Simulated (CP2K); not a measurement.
**SnGeH6 (SMILES [GeH3][SnH3]) at PBE/TZV2P-MOLOPT-PBE-GTH (core potential)**

What is the energy change on altering one bond length of SnGeH6 at PBE/TZV2P-MOLOPT-PBE-GTH (core potential)? 

The results are computed with CP2K 2026.2.

1 further run of the same task is left out (set aside as unsound or not needed).

## (1) Starting point

SnGeH6: 8 atoms, total charge 0, spin state singlet. SMILES: `[GeH3][SnH3]`. The coordinates come from a PBE0-D4/def2-TZVP relaxation.

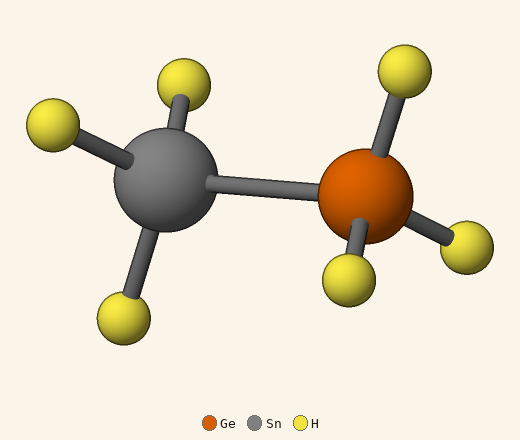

The structure, seen from a chosen angle (germanium orange, tin grey, hydrogen yellow).

## (2) A single-point energy at PBE/TZV2P-MOLOPT-PBE-GTH (core potential)

Contents of run.inp:

```
&FORCE_EVAL
   METHOD Quickstep
   &DFT
      BASIS_SET_FILE_NAME BASIS_MOLOPT_UZH
      POTENTIAL_FILE_NAME POTENTIAL_UZH
      CHARGE 0
      MULTIPLICITY 1
      &QS
         METHOD GPW
         EPS_DEFAULT 1.0E-10
      &END QS
      &MGRID
         CUTOFF 400
         REL_CUTOFF 50
         NGRIDS 4
      &END MGRID
      &POISSON
         PERIODIC NONE
         POISSON_SOLVER MULTIPOLE
      &END POISSON
      &SCF
         SCF_GUESS ATOMIC
         EPS_SCF 1.0E-06
         MAX_SCF 100
         ADDED_MOS 3
         &DIAGONALIZATION
            ALGORITHM STANDARD
         &END DIAGONALIZATION
         &MIXING
            METHOD PULAY_MIXING
            ALPHA 0.3
            NBUFFER 4
         &END MIXING
      &END SCF
      &XC
         &XC_FUNCTIONAL PBE
         &END XC_FUNCTIONAL
      &END XC
      &PRINT
         &MOMENTS
            PERIODIC F
            REFERENCE COM
            MAX_MOMENT 1
         &END MOMENTS
         &MO ON
            ENERGIES T
            OCCUPATION_NUMBERS T
            NDIGITS 6
            &EACH
               QS_SCF 0
            &END EACH
            ADD_LAST NUMERIC
         &END MO
         &HIRSHFELD OFF
         &END HIRSHFELD
      &END PRINT
   &END DFT
   &SUBSYS
      &CELL
         ABC [angstrom] 10.8 9.8 11.4
         PERIODIC NONE
      &END CELL
      &COORD
         UNIT bohr
         Ge    -1.4250425     0.5400837    -1.9677718
         Sn     1.4201292    -0.5485875     1.8751752
         H     -3.4597106     2.4704390    -1.2084799
         H     -2.7465279    -1.8492860    -2.9612008
         H      0.1653510     1.6752422    -4.1182801
         H     -0.3545126    -1.7627365     4.2806076
         H      3.6490611    -2.7291425     1.0465303
         H      2.9251071     2.0958952     2.9481617
      &END COORD
      &TOPOLOGY
         &CENTER_COORDINATES
         &END CENTER_COORDINATES
      &END TOPOLOGY
      &KIND Ge
         BASIS_SET TZV2P-MOLOPT-PBE-GTH-q4
         POTENTIAL GTH-PBE-q4
      &END KIND
      &KIND Sn
         BASIS_SET TZV2P-MOLOPT-PBE-GTH-q14
         POTENTIAL GTH-PBE-q14
      &END KIND
      &KIND H
         BASIS_SET TZV2P-MOLOPT-PBE-GTH-q1
         POTENTIAL GTH-PBE-q1
      &END KIND
   &END SUBSYS
&END FORCE_EVAL

&GLOBAL
   PROJECT run
   RUN_TYPE ENERGY
   PRINT_LEVEL MEDIUM
&END GLOBAL
```

Launch:

```sh
$ OMP_NUM_THREADS=1 cp2k.psmp -i run.inp -o run.out
```

The log of the run:

```text
CP2K| version string:                                       CP2K version 2026.2
[...]
 GLOBAL| Method name                                                        CP2K
[...]
 GLOBAL| Run type                                                         ENERGY
[...]
 DFT| Spin restricted Kohn-Sham (RKS) calculation                            RKS
 DFT| Multiplicity                                                             1
[...]
 DFT| Charge                                                                   0
[...]
 FUNCTIONAL| PBE:
 QS| Method:                                                                 GPW
[...]
 QS| Density cutoff [a.u.]:                                                200.0
[...]
 QS| Relative density cutoff [a.u.]:                                        25.0
[...]
                             - Atoms:                                          8
[...]
                             - Spherical basis functions:                    154
[...]
 Number of electrons:                                                         24
[...]
     1 NoMix/Diag. 0.30E+00    1.5     1.15730589       -74.4814879865 -7.45E+01
[...]
    19 Pulay/Diag. 0.30E+00    1.6     0.00000099       -74.9303883521  9.53E-07
  *** SCF run converged in    19 steps ***
[...]
  Overlap energy of the core charge distribution:               0.00000198871997
  Self energy of the core charge distribution:               -124.14528196821209
  Core Hamiltonian energy:                                     36.54446794079008
  Hartree energy:                                              24.08252683602659
  Exchange-correlation energy:                                -11.41210314939821
  Total energy:                                               -74.93038835207365
[...]
                     Mulliken Population Analysis
 #  Atom  Element  Kind  Atomic population                           Net charge
       1     Ge       1          3.843773                              0.156227
       2     Sn       2         13.529045                              0.470955
       3     H        3          1.110810                             -0.110810
       4     H        3          1.111202                             -0.111202
       5     H        3          1.111145                             -0.111145
       6     H        3          1.098149                             -0.098149
       7     H        3          1.097818                             -0.097818
       8     H        3          1.098059                             -0.098059
 # Total charge                             24.000000                  0.000000
[...]
  Dipole moment [Debye]
    X= -0.9337904E-01 Y=  0.3751124E-01 Z= -0.1270653E+00  Total=      0.1620874
 ENERGY| Total FORCE_EVAL ( QS ) energy [hartree]            -74.930388352073649
[...]
```

Run time: 33 s. Hardware: 1 thread of Arm Neoverse V2, shared host; peak memory 1.3 GiB.

## (3) The distorted shape, same level

Contents of molecule.inp:

```
&global
 project molecule
 run_type ENERGY
 print_level MEDIUM
&end global

&force_eval
 method QS
 &dft
  basis_set_file_name BASIS_MOLOPT_UZH
  potential_file_name POTENTIAL_UZH
  charge 0
  multiplicity 1
  ! Quickstep
  &qs
   method GPW
   eps_default 1.0E-10
  &end qs
  &mgrid
   cutoff 400
   rel_cutoff 50
   ngrids 4
  &end mgrid
  ! cluster boundary conditions
  &poisson
   periodic NONE
   poisson_solver MULTIPOLE
  &end poisson
  &scf
   scf_guess ATOMIC
   eps_scf 1.0E-06
   max_scf 100
   added_mos 5
   &diagonalization
    algorithm STANDARD
   &end diagonalization
   &mixing
    method BROYDEN_MIXING
    alpha 0.3
    nbuffer 8
   &end mixing
  &end scf
  ! exchange and correlation
  &xc
   &xc_functional PBE
   &end xc_functional
  &end xc
  &print
   &moments
    periodic F
    reference COM
    max_moment 1
   &end moments
   &mo ON
    energies T
    occupation_numbers T
    ndigits 6
    &each
     qs_scf 0
    &end each
    add_last NUMERIC
   &end mo
   &hirshfeld OFF
   &end hirshfeld
  &end print
 &end dft
 ! structure
 &subsys
  &cell
   abc [angstrom] 10.8 9.8 11.8
   periodic NONE
  &end cell
  &coord
   Ge    -1.006600     0.105576    -0.699873
   Sn     0.499000    -0.470524     1.333727
   H     -2.083300     1.127076    -0.298073
   H     -1.705900    -1.158824    -1.225573
   H      0.087500     0.886500    -2.179300
   H     -0.440100    -1.113024     2.606627
   H      1.678500    -1.624424     0.895227
   H      1.295400     0.928876     1.901527
  &end coord
  &topology
   &center_coordinates
   &end center_coordinates
  &end topology
  &kind Ge
   basis_set TZV2P-MOLOPT-PBE-GTH-q4
   potential GTH-PBE-q4
  &end kind
  &kind Sn
   basis_set TZV2P-MOLOPT-PBE-GTH-q14
   potential GTH-PBE-q14
  &end kind
  &kind H
   basis_set TZV2P-MOLOPT-PBE-GTH-q1
   potential GTH-PBE-q1
  &end kind
 &end subsys
&end force_eval
```

Launch:

```sh
$ OMP_NUM_THREADS=1 cp2k.psmp -i molecule.inp > molecule.out 2>&1
```

The log of the run:

```text
CP2K| version string:                                       CP2K version 2026.2
[...]
 GLOBAL| Method name                                                        CP2K
[...]
 GLOBAL| Run type                                                         ENERGY
[...]
 DFT| Spin restricted Kohn-Sham (RKS) calculation                            RKS
 DFT| Multiplicity                                                             1
[...]
 DFT| Charge                                                                   0
[...]
 FUNCTIONAL| PBE:
 QS| Method:                                                                 GPW
[...]
 QS| Density cutoff [a.u.]:                                                200.0
[...]
 QS| Relative density cutoff [a.u.]:                                        25.0
[...]
                             - Atoms:                                          8
[...]
                             - Spherical basis functions:                    154
[...]
 Number of electrons:                                                         24
[...]
     1 NoMix/Diag. 0.30E+00    1.4     1.16100692       -74.4519407435 -7.45E+01
[...]
    23 Broy./Diag. 0.30E+00    1.7     0.00000068       -74.8976672856 -7.48E-07
  *** SCF run converged in    23 steps ***
[...]
  Overlap energy of the core charge distribution:               0.00000134915813
  Self energy of the core charge distribution:               -124.14528196821209
  Core Hamiltonian energy:                                     36.39926728557596
  Hartree energy:                                              24.19224711556535
  Exchange-correlation energy:                                -11.34390106767706
  Total energy:                                               -74.89766728558972
[...]
                     Mulliken Population Analysis
 #  Atom  Element  Kind  Atomic population                           Net charge
       1     Ge       1          3.913043                              0.086957
       2     Sn       2         13.503655                              0.496345
       3     H        3          1.108871                             -0.108871
       4     H        3          1.109435                             -0.109435
       5     H        3          1.075180                             -0.075180
       6     H        3          1.096936                             -0.096936
       7     H        3          1.096290                             -0.096290
       8     H        3          1.096589                             -0.096589
 # Total charge                             24.000000                 -0.000000
[...]
  Dipole moment [Debye]
    X= -0.3566545E+00 Y= -0.2807099E+00 Z=  0.5452701E+00  Total=      0.7094504
 ENERGY| Total FORCE_EVAL ( QS ) energy [hartree]            -74.897667285589719
[...]
```

Wall time 40 s (1 thread of Arm Neoverse V2, shared host); peak memory 1.7 GiB.

## (4) Summary of results

At PBE/TZV2P-MOLOPT-PBE-GTH (core potential):

```
                                                          quantity         value
                                         first shape: total energy  -74.93039 Eh
                                        first shape: dipole moment        0.16 D
                                          first shape: HOMO energy      -6.87 eV
                                          first shape: LUMO energy      -1.03 eV
                                        first shape: HOMO–LUMO gap       5.84 eV
                                     distorted shape: total energy  -74.89767 Eh
                                    distorted shape: dipole moment        0.71 D
                                      distorted shape: HOMO energy      -6.86 eV
                                      distorted shape: LUMO energy      -1.95 eV
                                    distorted shape: HOMO–LUMO gap       4.92 eV
energy change with the Ge1–H5 bond stretched from 1.538 to 1.999 Å      0.890 eV
```

**Reading.** With the Ge1–H5 bond stretched from 1.538 to 1.999 Å the energy rises by 0.89 eV (20.5 kcal/mol). The first shape isn't relaxed at this level, so the change isn't measured from a minimum.
